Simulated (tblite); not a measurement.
# Run report: C₂H₆AlClF₂S, frequency calculation

C₂H₆AlClF₂S, computed with GFN2-xTB harmonic vibrations, gas phase (tblite 0.8.0).

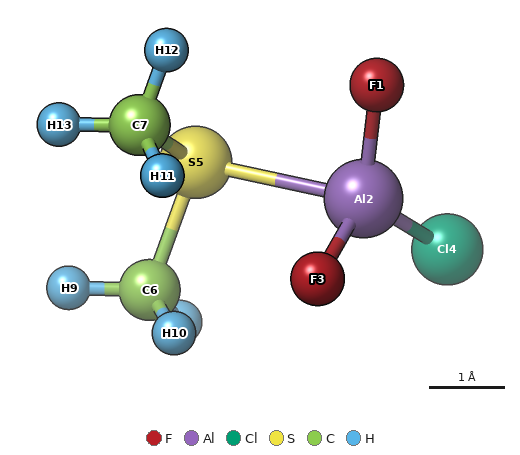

The input geometry (ball-and-stick view, seen at a tilt; atoms are numbered from 1 in the order of the input). Sticks mark near contacts.

## Input
```
{"job": {"kind": "ir", "xc": "GFN2-xTB", "basis": "xTB"}, "charge": 0, "multiplicity": 1}
F     -1.399044    -0.473542    -0.415592
Al    -0.040111     0.227652     0.222662
F     -0.337709     1.777073     0.754254
Cl     1.840252    -0.311147    -0.321303
S     -0.353905    -0.785203     2.495051
C      0.612026     0.415741     3.458572
C     -2.018667    -0.097293     2.718627
H      1.654800     0.124156     3.381390
H      0.289203     0.365536     4.494165
H      0.477573     1.416819     3.059721
H     -2.050316     0.933392     2.376648
H     -2.691465    -0.702283     2.118805
H     -2.287434    -0.167907     3.768201
```

The first line tells a small driver script what to run in tblite; the rest is the geometry in Å.

Run on 1 CPU thread, shared host.

Launch command:
```bash
OMP_NUM_THREADS=1 python <driver script> task.json out
```

## What the program printed
```
mode    cm-1     km/mol
  1      38.1      1.40
  2      78.3      0.66
  3     114.5      1.05
  4     120.4      3.71
  5     142.1      1.65
  6     150.3      2.82
  7     158.2      3.51
  8     173.3      3.11
  9     193.7     34.07
 10     213.4     15.68
 11     260.1      1.02
 12     295.2    108.35
 13     481.8     44.54
 14     705.4      0.23
 15     731.6     90.48
 16     739.3     76.65
 17     785.3    127.81
 18     892.6      1.99
 19     935.9      0.03
 20     971.2      9.22
 21    1004.7     28.61
 22    1317.9      0.95
 23    1323.8      0.80
 24    1423.1     13.03
 25    1431.7      1.89
 26    1433.4     12.65
 27    1440.5     15.06
 28    3029.9      0.05
 29    3033.9      0.13
 30    3043.7      4.58
 31    3044.4      0.87
 32    3057.9      0.62
 33    3059.9      4.49
ZPE 214.284  H(298)-E 246.357  G(298)-E 116.772 kJ/mol  S 434.63 J/(mol K)
```

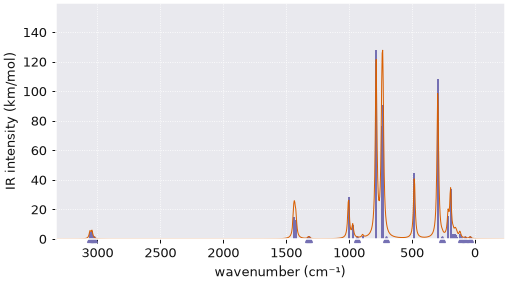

Harmonic infrared spectrum, unscaled: sticks (degenerate modes added up, dark ones marked on the axis) with a Lorentzian envelope of 16 cm⁻¹ full width, scaled to the tallest stick. 33 modes from 38 to 3060 cm⁻¹, none imaginary. The strongest line is at 785 cm⁻¹ (128 km/mol).

## Results in brief

- outcome: converged
- total energy: −705.4786 eV
- zero-point energy: 51.2150 kcal/mol
- wall time: 0.53 s
- peak memory: 0.48 GiB

Hardware: one thread of Arm Neoverse V1. The machine was shared with other jobs.
